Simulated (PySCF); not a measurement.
# Excited-state calculation, with input and output: C$_{4}$H$_{7}$NS

- system: C$_{4}$H$_{7}$NS, SMILES CCSCC#N
- method: TDDFT PBE0/def2-SVPD, vertical, gas phase, core orbitals frozen in the response (PySCF 2.14.0)

The geometry comes from this level: GFN2-xTB.

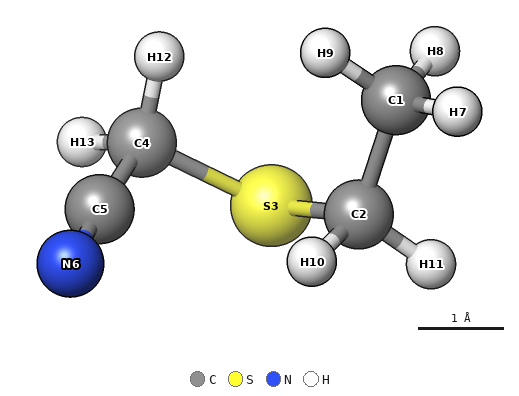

Fig. 1: The structure as given in the input (ball-and-stick view, seen at a tilt; atoms are numbered from 1 in the order of the input).

Input
```
{"job": {"kind": "uv", "xc": "PBE0", "basis": "def2-SVPD", "nstates": 6, "ntriplets": 2}, "charge": 0, "multiplicity": 1}
C     -1.574101     0.185509     0.648879
C     -0.976456    -0.078934    -0.719875
S      0.297420    -1.385839    -0.709117
C      1.651284    -0.557841     0.222343
C      1.997112     0.684501    -0.399485
N      2.219816     1.680742    -0.914946
H     -2.420594     0.861915     0.550818
H     -1.920548    -0.742062     1.099991
H     -0.847951     0.649926     1.312954
H     -0.528601     0.817964    -1.148712
H     -1.731523    -0.462666    -1.405616
H      1.336519    -0.402735     1.255999
H      2.493233    -1.249993     0.189038
```

The first line tells a small driver script what to run in PySCF; the rest is the geometry in Å.

Launch command:
```bash
OMP_NUM_THREADS=1 python <driver script> task.json out
```

The program's output
```
coarse grid: 11376 points
cycle   1  E = -608.7856384703  dE =  5.554e-01  |g| = 4.364e-01  |ddm| = 4.643e+00
cycle   2  E = -608.6435480490  dE =  1.421e-01  |g| = 9.134e-01  |ddm| = 1.693e+00
cycle   3  E = -608.8338563165  dE = -1.903e-01  |g| = 1.057e-01  |ddm| = 1.107e+00
cycle   4  E = -608.8364027986  dE = -2.546e-03  |g| = 3.320e-02  |ddm| = 1.510e-01
cycle   5  E = -608.8366491018  dE = -2.463e-04  |g| = 8.789e-03  |ddm| = 5.718e-02
cycle   6  E = -608.8366704403  dE = -2.134e-05  |g| = 2.288e-03  |ddm| = 1.819e-02
cycle   7  E = -608.8366717221  dE = -1.282e-06  |g| = 5.339e-04  |ddm| = 4.074e-03
final grid: 105176 points
cycle   8  E = -608.9009781023  dE = -2.678e-05  |g| = 8.113e-03  |ddm| = 8.231e-02
cycle   9  E = -608.9009683918  dE =  9.711e-06  |g| = 1.006e-02  |ddm| = 2.610e-02
cycle  10  E = -608.9009951917  dE = -2.680e-05  |g| = 6.036e-04  |ddm| = 1.519e-02
cycle  11  E = -608.9009952941  dE = -1.024e-07  |g| = 1.852e-04  |ddm| = 1.427e-03
cycle  12  E = -608.9009952989  dE = -4.821e-09  |g| = 1.269e-04  |ddm| = 3.589e-04
cycle  13  E = -608.9009953022  dE = -3.317e-09  |g| = 3.955e-05  |ddm| = 1.835e-04
cycle  14  E = -608.9009953026  dE = -3.447e-10  |g| = 7.764e-06  |ddm| = 5.397e-05
```

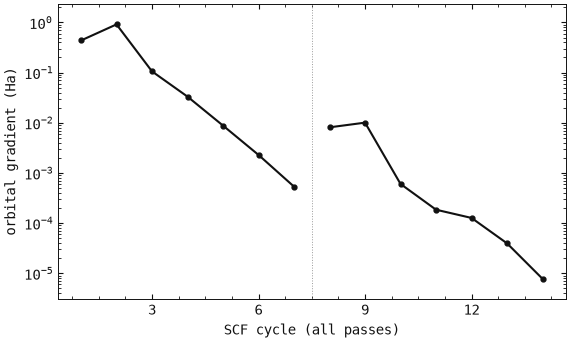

Fig. 2: Convergence of the self-consistent field: orbital gradient against the SCF cycle. The dotted line marks the change from a coarse to the final integration grid. The first 7 cycles use a coarse grid, the final grid takes over at cycle 8, and the field converges after 14 cycles in all.

```
converged SCF energy = -608.9009953026

Static polarisability (au): isotropic 72.334, principal 62.462 73.299 81.241

Singlet excitations
state   eV       nm        f      main configurations
  1   5.1439    241.0   0.00420   H->L 0.95
  2   6.0186    206.0   0.01858   H->L+1 0.71, H->L+2 0.23
  3   6.2377    198.8   0.01536   H->L+2 0.73, H->L+1 0.24
  4   6.6474    186.5   0.00475   H->L+3 0.94
  5   7.0656    175.5   0.02116   H->L+4 0.90
  6   7.3408    168.9   0.04350   H->L+5 0.55, H-1->L 0.21

Triplet excitations (Tamm-Dancoff, eV): 4.5685 5.5535
```

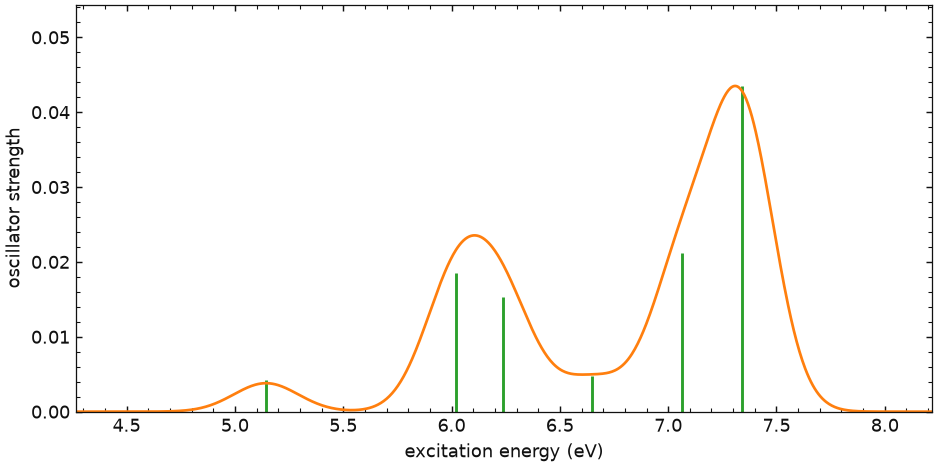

Fig. 3: Computed excitations as sticks (degenerate states added up, dark ones marked on the axis), with a Gaussian envelope of 0.35 eV full width at half maximum, scaled to the tallest. Of the 6 states the lowest lies at 5.14 eV (f = 0.004); the strongest line is at 7.34 eV, or 169 nm (f = 0.043).

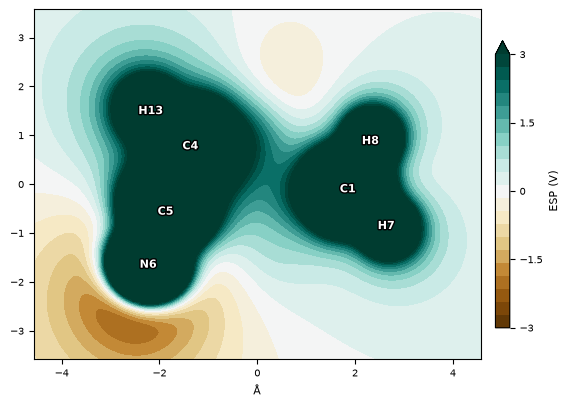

Fig. 4: Molecular electrostatic potential on the plane of atoms H7, C1 and H8. Atoms in the plane: C, N and H.

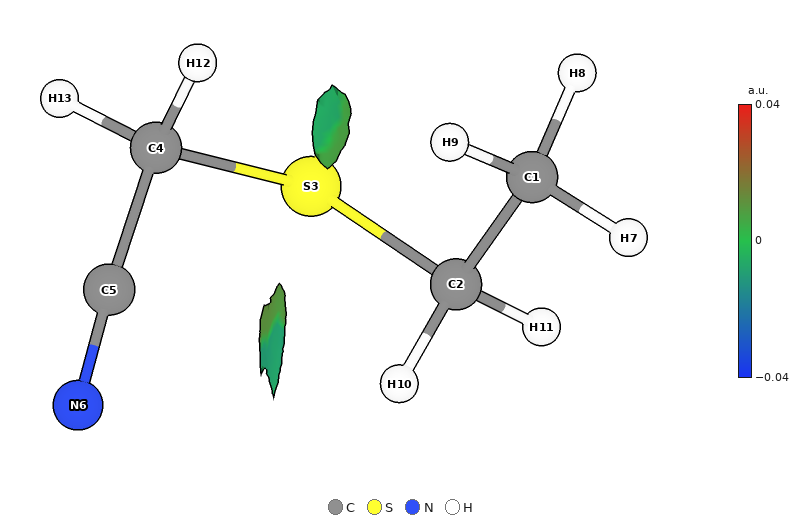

Fig. 5: Non-covalent interaction (NCI) plot: the surface where the reduced density gradient is 0.5, for densities under 0.05 a.u., coloured by sign(λ₂)ρ; seen face on.

Results in brief

```csv
quantity,value
outcome,converged
total energy,−608.900995 hartree
HOMO,−7.03 eV
LUMO,−0.34 eV
dipole moment,3.11 D
mean polarisability,72.33 a.u.
lowest singlet excitation,5.14 eV
hardware,"1 CPU thread, shared host"
wall time,21 s
peak memory,0.74 GiB
```

Hardware used: one thread of Intel Xeon Platinum 8488C. The machine was shared with other jobs.
